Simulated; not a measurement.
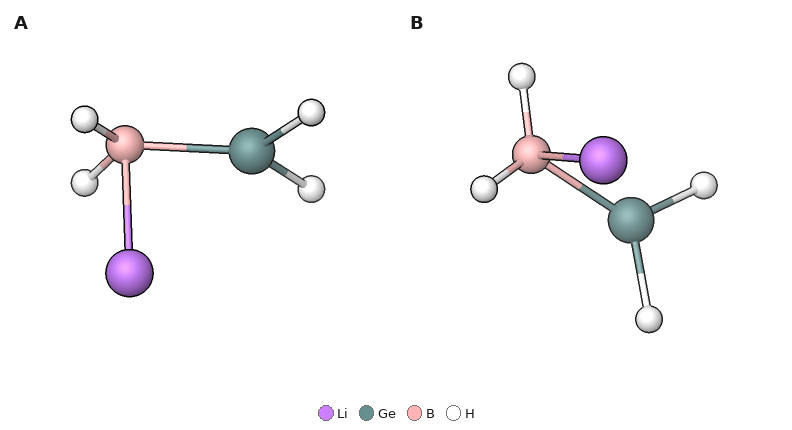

2 stationary structures of one formula. Geometries: PBE0-D4/def2-TZVP. Electronic energies: RHF-CCSD(T) (frozen core)/def2-TZVPP, without zero-point energy. No frequency run is at hand to confirm each as a minimum.

### Which structure is the most stable?

B is lowest (C1); A lies 0.2 kcal/mol above it (Cs).

Give E(B) − E(A) in kcal/mol at these levels too: PBE0-D4/def2-TZVP; ωB97M-V/def2-TZVPP; B3LYP-D4/def2-TZVPP; RHF-CCSD(T) (frozen core)/def2-TZVPP; r2SCAN-D4/def2-TZVPP; PBE0-D4/def2-TZVPP; PBE-D4/def2-TZVPP.

| level | E(B) − E(A) (kcal/mol) |
| --- | --- |
| PBE0-D4/def2-TZVP | −0.1 |
| ωB97M-V/def2-TZVPP | −0.1 |
| B3LYP-D4/def2-TZVPP | −0.2 |
| RHF-CCSD(T) (frozen core)/def2-TZVPP | −0.2 |
| r2SCAN-D4/def2-TZVPP | −0.2 |
| PBE0-D4/def2-TZVPP | −0.1 |
| PBE-D4/def2-TZVPP | −0.1 |

Cost: 14 timed runs behind this (inputs of 7 atoms) took 1.3 to 19 s of wall time each (median 2.8 s), on 2 threads of Arm Neoverse V2. The hosts were shared with other jobs. The program was a development build.
